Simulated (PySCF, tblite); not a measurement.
# C4H12FGaSi2: geometry, infrared bands and NMR shifts

What infrared bands and NMR shifts should C4H12FGaSi2 (`F[Si@]1(C[SiH3])C[C@@H]([GaH2])C1`) show?

The runs use tblite 0.8.0 and PySCF 2.14.0, with density-fitted response routines of our own; the level of theory stands in each step. All values are computed, except where a source is named. Atoms count from 0, in the outputs and in this text.

### Step 1. The starting structure

20 atoms, charge 0, multiplicity 1; geometry from: force field or distance geometry start.

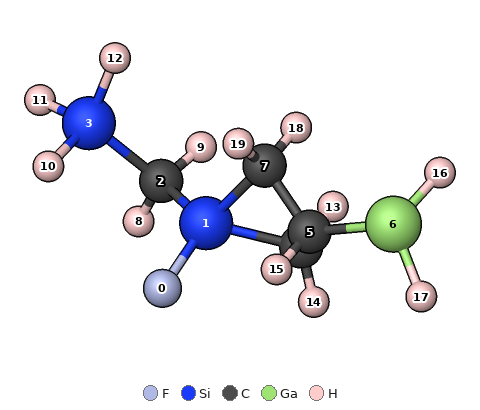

The starting geometry (fluorine light blue, silicon blue, carbon dark grey, gallium green, hydrogen pink), atoms numbered; sticks join atoms by distance.

### Step 2. Geometry optimisation with GFN2-xTB

What the job is given:

```
{"job": {"kind": "relax", "xc": "GFN2-xTB", "basis": "xTB"}, "charge": 0, "multiplicity": 1}
F     -0.280300    -1.823700     1.301600
Si    -0.351600    -0.742900     0.016000
C     -1.844800    -0.776100    -1.033300
Si    -3.250300    -0.025800    -0.066800
C      1.289100    -0.625300    -0.824200
C      1.767500     0.161100     0.382600
Ga     3.387200     1.149200     0.666200
C      0.453300     0.915800     0.301800
H     -2.096400    -1.809900    -1.321200
H     -1.642000    -0.145900    -1.930800
H     -3.246400    -0.663600     1.275900
H     -4.548000    -0.287200    -0.717000
H     -3.146600     1.432100     0.086800
H      1.303200     0.042000    -1.709200
H      1.853200    -1.556900    -0.953400
H      1.737500    -0.457300     1.328600
H      3.545000     2.100700    -0.376700
H      4.460700     0.167800     0.850700
H      0.467100     1.538300    -0.616400
H      0.137600     1.418300     1.227300
```

Run with:

```bash
> OMP_NUM_THREADS=1 python probes_run.py task.json out
```

One launch serves the whole session: the jobs run in the order shown.

The log of the run:

```text
step      E/eV     max force
  0    -652.32913    3.403
  1    -652.80324    1.887
  2    -653.19902    1.323
  3    -653.55080    1.165
  4    -653.70723    1.106
  5    -653.79073    0.952
  6    -653.88571    0.703
  7    -653.97400    0.734
  8    -654.04414    0.636
  9    -654.10065    0.556
 10    -654.15601    0.503
 11    -654.20360    0.524
 12    -654.24104    0.510
 13    -654.26878    0.608
 14    -654.29079    0.563
 15    -654.31199    0.409
 16    -654.33347    0.323
 17    -654.35621    0.364
 18    -654.37897    0.374
 19    -654.39403    0.259
 20    -654.40087    0.179
 21    -654.40504    0.130
 22    -654.40827    0.175
 23    -654.41144    0.159
 24    -654.41450    0.118
 25    -654.41702    0.120
 26    -654.41935    0.137
 27    -654.42223    0.172
 28    -654.42583    0.167
 29    -654.42929    0.125
 30    -654.43186    0.127
 31    -654.43389    0.107
 32    -654.43593    0.119
 33    -654.43817    0.118
 34    -654.44040    0.094
 35    -654.44238    0.098
 36    -654.44423    0.107
 37    -654.44625    0.108
 38    -654.44855    0.125
 39    -654.45107    0.141
 40    -654.45392    0.147
 41    -654.45728    0.149
 42    -654.46113    0.161
 43    -654.46528    0.189
 44    -654.46966    0.228
 45    -654.47435    0.206
 46    -654.47946    0.192
 47    -654.48451    0.183
 48    -654.48875    0.216
 49    -654.49229    0.211
 50    -654.49601    0.171
 51    -654.50009    0.160
 52    -654.50349    0.128
 53    -654.50529    0.071
 54    -654.50599    0.059
 55    -654.50642    0.045
 56    -654.50688    0.049
 57    -654.50739    0.059
 58    -654.50790    0.060
 59    -654.50846    0.048
 60    -654.50905    0.042
 61    -654.50981    0.052
 62    -654.51048    0.063
 63    -654.51146    0.065
 64    -654.51227    0.060
 65    -654.51310    0.070
 66    -654.51407    0.073
 67    -654.51549    0.096
 68    -654.51736    0.110
 69    -654.51928    0.092
 70    -654.52084    0.082
 71    -654.52214    0.084
 72    -654.52331    0.079
 73    -654.52442    0.073
 74    -654.52547    0.065
 75    -654.52641    0.082
 76    -654.52735    0.071
 77    -654.52858    0.074
 78    -654.53014    0.070
 79    -654.53141    0.061
 80    -654.53226    0.056
 81    -654.53263    0.040
 82    -654.53284    0.034
 83    -654.53303    0.028
 84    -654.53336    0.033
 85    -654.53350    0.029
 86    -654.53363    0.019
 87    -654.53371    0.019
 88    -654.53382    0.022
 89    -654.53393    0.022
 90    -654.53402    0.018
 91    -654.53407    0.017
 92    -654.53412    0.018
 93    -654.53418    0.017
 94    -654.53427    0.023
 95    -654.53438    0.027
 96    -654.53452    0.027
 97    -654.53468    0.028
 98    -654.53482    0.027
 99    -654.53497    0.033
100    -654.53515    0.036
101    -654.53538    0.032
102    -654.53564    0.034
103    -654.53587    0.028
104    -654.53603    0.024
105    -654.53617    0.025
106    -654.53633    0.024
107    -654.53649    0.026
108    -654.53660    0.025
109    -654.53668    0.021
110    -654.53677    0.022
111    -654.53689    0.021
112    -654.53701    0.017
113    -654.53709    0.017
114    -654.53714    0.018
115    -654.53719    0.017
116    -654.53727    0.016
117    -654.53736    0.021
118    -654.53744    0.020
119    -654.53751    0.017
120    -654.53758    0.016
121    -654.53763    0.016
122    -654.53767    0.013
123    -654.53771    0.012
124    -654.53775    0.014
125    -654.53781    0.015
126    -654.53787    0.017
127    -654.53792    0.017
128    -654.53795    0.016
129    -654.53798    0.009
```

Step by step: (not every step is listed)

```tsv
step	energy from step 0 (eV)	largest force (eV/Å)
0	0.0000	3.4028
1	-0.4741	1.8870
2	-0.8699	1.3234
3	-1.2217	1.1652
4	-1.3781	1.1060
5	-1.4616	0.9524
6	-1.5566	0.7027
7	-1.6449	0.7336
8	-1.7150	0.6358
19	-2.0649	0.2590
30	-2.1027	0.1271
41	-2.1282	0.1487
52	-2.1744	0.1275
63	-2.1823	0.0652
74	-2.1963	0.0652
85	-2.2044	0.0287
96	-2.2054	0.0272
107	-2.2074	0.0260
118	-2.2083	0.0195
124	-2.2086	0.0142
125	-2.2087	0.0146
126	-2.2087	0.0172
127	-2.2088	0.0171
128	-2.2088	0.0164
129	-2.2088	0.0092
```

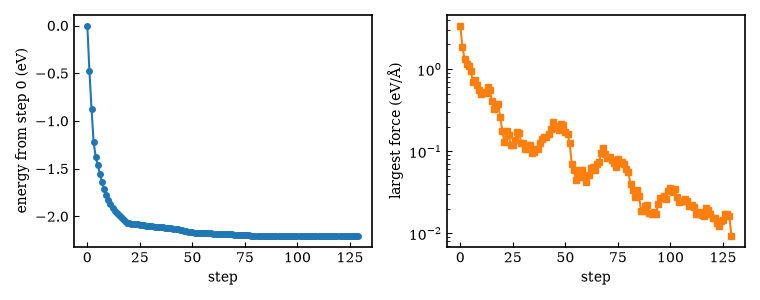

Energy and force, step by step.

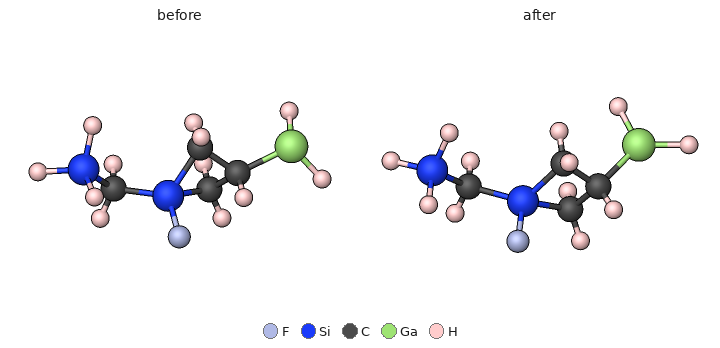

Before and after, at one scale.

Close pairs (by a distance rule), those that changed most:

```tsv
bond	before (Å)	after (Å)	change (Å)
Ga6–H16	1.421	1.598	+0.178
Ga6–H17	1.466	1.596	+0.130
C5–Ga6	1.918	2.037	+0.119
Si1–C4	1.847	1.905	+0.058
Si1–C2	1.825	1.882	+0.057
F0–Si1	1.681	1.628	-0.053
C2–Si3	1.863	1.905	+0.041
C4–C5	1.518	1.555	+0.037
```

The next job starts from the end point, and lists it.

### Step 3. Infrared spectrum with GFN2-xTB

What the job is given:

```
{"job": {"kind": "ir", "xc": "GFN2-xTB", "basis": "xTB"}, "charge": 0, "multiplicity": 1}
F     -0.793757    -1.840530     1.152520
Si    -0.378928    -0.736269     0.030699
C     -1.856172    -0.542884    -1.119952
Si    -3.428500     0.079616    -0.243212
C      1.419852    -1.026260    -0.525215
C      1.906643    -0.048991     0.581569
Ga     3.348352     1.232138    -0.073622
C      0.569223     0.687070     0.863606
H     -2.065683    -1.511176    -1.571026
H     -1.606919     0.131605    -1.935987
H     -3.800189    -0.845047     0.824075
H     -4.504308     0.151678    -1.237038
H     -3.173259     1.413505     0.303693
H      1.619055    -0.634720    -1.526794
H      1.850333    -2.024615    -0.462006
H      2.196221    -0.627747     1.466345
H      2.930007     2.229722    -1.249907
H      4.866136     1.388613     0.394813
H      0.502011     1.623696     0.300873
H      0.394734     0.911275     1.915044
```

The log of the run:

```text
mode    cm-1     km/mol
  1     -21.5      0.50
  2      25.8      0.10
  3      42.7      1.73
  4      83.5      1.33
  5     104.7      1.87
  6     112.6      2.84
  7     124.2      0.44
  8     150.6      2.92
  9     176.7      5.11
 10     222.2     21.64
 11     238.9     14.48
 12     313.3      7.72
 13     397.3    205.25
 14     442.3    145.06
 15     488.9     22.67
 16     506.6     18.77
 17     571.4     38.61
 18     682.8    657.03
 19     687.6     10.79
 20     688.7     35.25
 21     696.0      7.29
 22     715.7     53.21
 23     722.4     44.74
 24     775.6    146.23
 25     783.5    170.64
 26     789.2    514.30
 27     797.1      6.07
 28     829.9    311.95
 29     869.8    139.93
 30     945.7     16.25
 31     992.9      0.16
 32    1015.2      1.28
 33    1022.9      5.06
 34    1043.3     74.89
 35    1133.9    135.60
 36    1160.1      2.65
 37    1171.8     12.21
 38    1208.5     47.07
 39    1256.1      0.13
 40    1442.7      1.64
 41    1450.3      2.09
 42    1458.5      1.78
 43    1471.1    422.86
 44    1534.2    885.21
 45    2242.5    360.08
 46    2259.6    267.47
 47    2296.1    271.58
 48    2889.4     45.60
 49    2911.5     15.32
 50    2924.4     32.77
 51    2986.9     27.51
 52    2990.1     23.93
 53    2995.0     34.11
 54    3006.7     15.78
```

Which atoms move in the most intense modes:

```tsv
cm⁻¹	km/mol	atoms
683	657.0	H16 36 %, H17 34 %
789	514.3	H11 34 %, H12 29 %, H10 16 %, Si3 15 %
830	311.9	Si1 34 %, F0 16 %
1471	422.9	H16 53 %, H17 43 %
1534	885.2	H17 54 %, H16 44 %
2242	360.1	H11 96 %
2260	267.5	H12 96 %
2296	271.6	H10 97 %
```

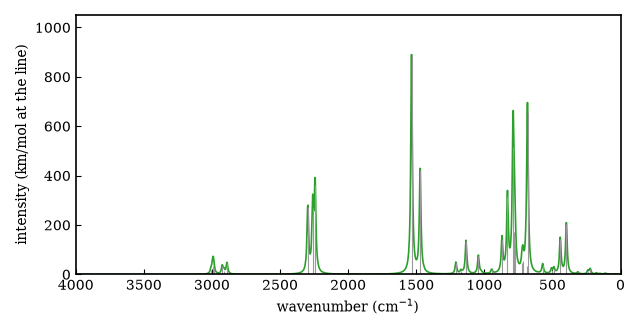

The infrared spectrum from these modes, unscaled. Lines are broadened to a width of 14 cm⁻¹ (Lorentzian).

### Step 4. NMR shieldings: PBE0/pcSseg-1

Settings changed since step 3:

```diff
@@ -1,2 +1,2 @@
-{"job": {"kind": "ir", "xc": "GFN2-xTB", "basis": "xTB"}, "charge": 0, "multiplicity": 1}
+{"job": {"kind": "nmr", "xc": "PBE0", "basis": "pcSseg-1"}, "charge": 0, "multiplicity": 1}
 F     -0.793757    -1.840530     1.152520
```

Level: GIAO PBE0/pcSseg-1 NMR shielding, non-relativistic, gas phase.

The log of the run:

```text
coarse grid: 75928 points
cycle   1  E = -2762.1660431143  dE = -3.794e-02  |g| = 1.150e+00  |ddm| = 4.145e+00
cycle   2  E = -2762.0502875387  dE =  1.158e-01  |g| = 1.432e+00  |ddm| = 1.638e+00
cycle   3  E = -2762.3190381236  dE = -2.688e-01  |g| = 1.227e-01  |ddm| = 1.064e+00
cycle   4  E = -2762.3212331015  dE = -2.195e-03  |g| = 5.962e-02  |ddm| = 1.427e-01
cycle   5  E = -2762.3218764448  dE = -6.433e-04  |g| = 7.474e-03  |ddm| = 5.180e-02
cycle   6  E = -2762.3218880541  dE = -1.161e-05  |g| = 2.040e-03  |ddm| = 1.077e-02
cycle   7  E = -2762.3218891055  dE = -1.051e-06  |g| = 4.298e-04  |ddm| = 2.988e-03
final grid: 158048 points
cycle   8  E = -2762.3218816108  dE = -1.154e-07  |g| = 4.923e-04  |ddm| = 2.935e-03
cycle   9  E = -2762.3218815833  dE =  2.751e-08  |g| = 6.189e-04  |ddm| = 9.209e-04
cycle  10  E = -2762.3218816663  dE = -8.300e-08  |g| = 5.362e-05  |ddm| = 5.041e-04
cycle  11  E = -2762.3218816669  dE = -5.666e-10  |g| = 1.458e-05  |ddm| = 6.023e-05
converged SCF energy = -2762.3218816669

GIAO shielding tensors (ppm)
atom      isotropic    diamagn.    paramagn.     s11        s22        s33       span
  0 F      351.700     470.531    -118.831    326.989    351.084    377.026     50.037
  1 Si     296.107     878.600    -582.493    281.827    284.252    322.243     40.416
  2 C      187.559     261.206     -73.647    174.707    187.205    200.766     26.059
  3 Si     428.810     878.530    -449.720    408.498    415.515    462.417     53.919
  4 C      156.235     257.529    -101.294    121.879    170.000    176.825     54.946
  5 C      163.117     257.294     -94.177    139.915    170.135    179.300     39.386
  6 Ga    1167.978    2637.542   -1469.564   1039.486   1087.471   1376.976    337.489
  7 C      155.998     256.864    -100.866    125.330    164.403    178.262     52.932
  8 H       31.456      30.624       0.832     26.857     28.980     38.531     11.674
  9 H       31.687      33.721      -2.034     26.695     29.947     38.418     11.723
 10 H       27.603      27.994      -0.391     23.578     26.601     32.630      9.051
 11 H       27.647      27.293       0.354     23.961     25.218     33.762      9.801
 12 H       27.781      28.698      -0.917     24.020     26.987     32.336      8.316
 13 H       30.033      33.568      -3.535     25.751     30.091     34.257      8.506
 14 H       29.789      31.789      -2.000     25.228     27.369     36.770     11.542
 15 H       29.208      32.908      -3.700     26.137     27.562     33.926      7.789
 16 H       25.233      27.929      -2.696     21.205     21.301     33.193     11.988
 17 H       24.790      26.936      -2.146     19.324     20.614     34.431     15.107
 18 H       29.836      34.420      -4.584     25.201     30.550     33.758      8.558
 19 H       29.745      33.008      -3.263     25.111     27.807     36.317     11.205
```

Wall time 86 s (1 thread of Arm Neoverse V1, shared host); peak memory 1.1 GiB.

Shifts follow as δ = σ(reference) − σ, with reference shieldings (ppm) from runs at the same level and on the same kind of geometry: 1H TMS 31.72, 13C TMS 186.9, 29Si TMS 349.2, 19F CFCl3 170.9. The references are single molecules in the gas phase, so shifts against H2O, NH3, PH3, H3PO4 or CFCl3 are not on the usual liquid scales and can be off by tens of ppm. Atoms listed in one row are averaged.

```tsv
atoms	environment	σ (ppm)	δ (ppm)
C4, C7	sp3 CH2 bonded to Si	156.1	30.8
C5	sp3 CH bonded to Ga	163.1	23.8
C2	sp3 CH2 bonded to 2 Si	187.6	-0.6
H16, H17	hydrogen on a Ga bonded to C	25.01	6.71
H10, H11, H12	hydrogen on a silicon bonded to C	27.68	4.04
H15	hydrogen on an sp3 CH bonded to Ga	29.21	2.51
H14, H19	hydrogen on an sp3 CH2 bonded to Si	29.77	1.95
H13, H18	hydrogen on an sp3 CH2 bonded to Si	29.93	1.78
H8, H9	hydrogen on an sp3 CH2 bonded to 2 Si	31.57	0.15
F0	fluorine bonded to Si	351.7	-180.8
Si1	silicon bonded to 3 C, F, in a 4-membered ring	296.1	53.1
Si3	silicon bonded to C, 3 H	428.8	-79.7
Ga6	Ga bonded to C, 2 H	1168	–
```

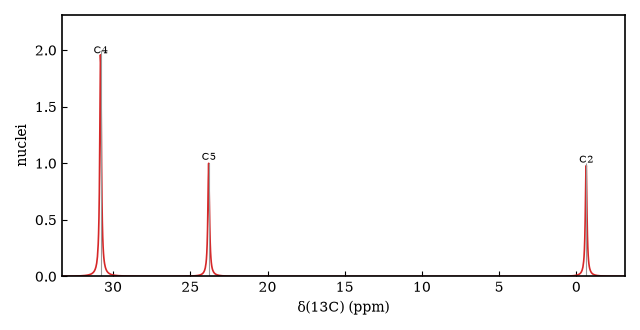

13C lines at the computed shifts, without couplings. Lines are broadened to a width of 0.13 ppm (Lorentzian).

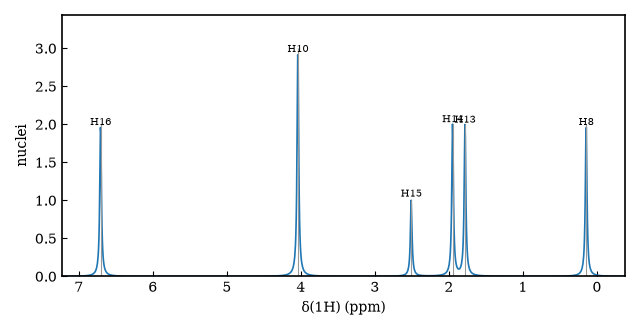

1H lines at the computed shifts, without couplings. Lines are broadened to a width of 0.03 ppm (Lorentzian).

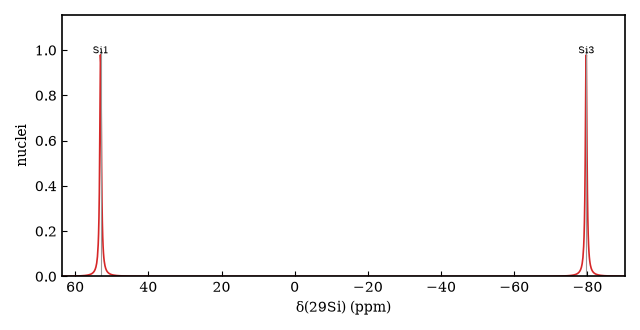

29Si lines at the computed shifts, without couplings. Lines are broadened to a width of 0.53 ppm (Lorentzian).

Charges from the same density, by scheme (e):

```tsv
atoms	Mulliken	IAO	Hirshfeld	ESP fit
F0	-0.42	-0.53	-0.21	-0.29
Si1	1.23	1.32	0.46	0.62
C2	-0.88	-0.85	-0.25	-0.65
Si3	0.47	0.61	0.32	0.51
C4, C7	-0.50	-0.56	-0.18	-0.21
C5	-0.64	-0.36	-0.14	-0.29
Ga6	0.55	0.50	0.42	0.69
```

ESP fit charges:

F0 -0.29; Si1 0.62; C2 -0.65; Si3 0.51; C4 -0.30; C5 -0.29; Ga6 0.69; C7 -0.12; H8 0.19; H9 0.17; H10 -0.11; H11 -0.12; H12 -0.13; H13 0.07; H14 0.10; H15 0.08; H16 -0.25; H17 -0.26; H18 0.03; H19 0.04

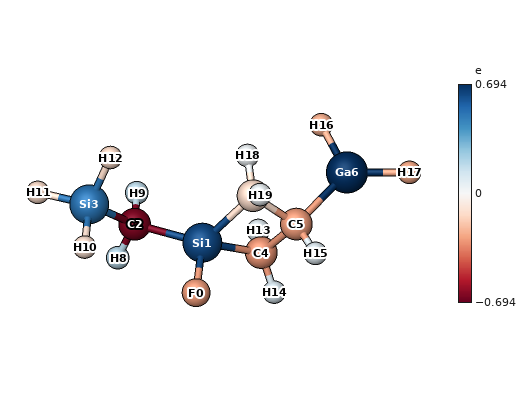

ESP fit charges, as colours on the atoms.

Mayer bond orders: F0–Si1 0.95, Si1–C2 0.91, C2–Si3 0.91, Si1–C4 0.88, C4–C5 0.96, C5–Ga6 0.75, C5–C7 0.96, C7–Si1 0.90.

Ring of atoms Si1, C4, C5, C7: NICS(0) 0.2, NICS(1) -0.9, NICS(1)zz 4.3 ppm (means of both faces).

Orbitals, density, ELF and potential are computed afterwards from the orbital file.

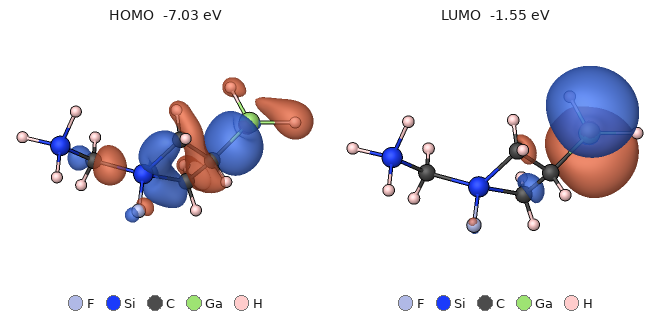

PBE0/pcSseg-1 orbitals near the gap, drawn at the value that encloses 70 % of each; the two colours are the two signs.

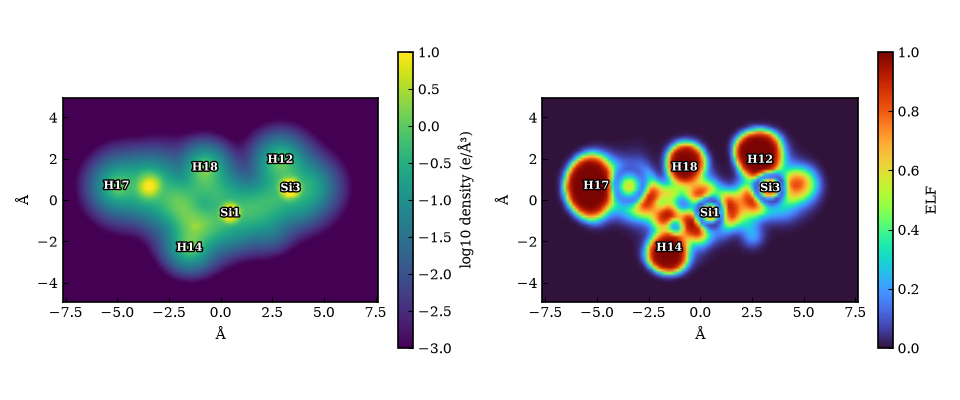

Density (left) and ELF (right) in a plane through or near 6 of the atoms.

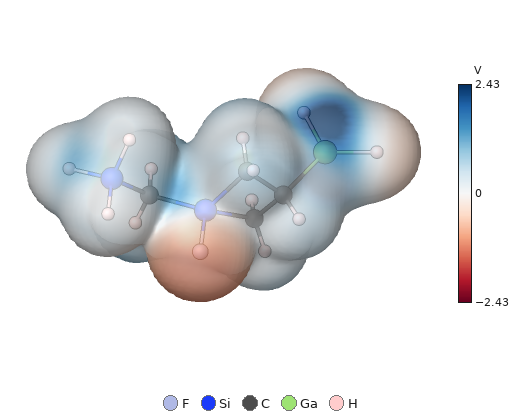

Electrostatic potential on the surface of density 0.002 e/bohr³; red is low, blue high. It runs from -1.13 V near F0 to 2.43 V near Ga6.

### Step 5. Results

| quantity | value |
| --- | --- |
| strongest single infrared mode (GFN2-xTB) | 1534 cm⁻¹, 885 km/mol |
| zero-point energy (GFN2-xTB) | 84.1 kcal/mol |
| 13C shifts against TMS (PBE0/pcSseg-1, means over atoms taken as alike) | 30.8, 23.8, -0.6 ppm |
| 1H shifts against TMS (PBE0/pcSseg-1, means over atoms taken as alike) | 6.71, 4.04, 2.51, 1.95, 1.78, 0.15 ppm |
| 19F shifts against CFCl3 (PBE0/pcSseg-1) | -180.8 ppm |
| 29Si shifts against TMS (PBE0/pcSseg-1) | 53.1, -79.7 ppm |
| shieldings of Ga (PBE0/pcSseg-1) | Ga6 1168.0 ppm |
| surface potential, least and greatest | -1.13 V and 2.43 V |

In words: Over 129 steps the energy fell by 2.209 eV; of the close pairs, Ga6–H16 changed most, 1.421 to 1.598 Å. The lowest mode is imaginary (22i cm⁻¹), so the xTB geometry is not a minimum. The strongest single mode, at 1534 cm⁻¹, moves mainly H17 and H16. Unscaled tight-binding wavenumbers are off by several per cent, some by more. Its intensities can rank the bands wrongly. At PBE0/pcSseg-1: The largest span, 337 ppm, is at Ga6, where the paramagnetic term is -1470 ppm. At PBE0/pcSseg-1, counted by nearest atom on the grid, the HOMO lies on C5 27 %; Ga6 13 %, the LUMO on Ga6 50 %; H16, H17 about 15 % each. Spin-orbit coupling is left out, which matters for shieldings and couplings at and beside the heavy atoms.
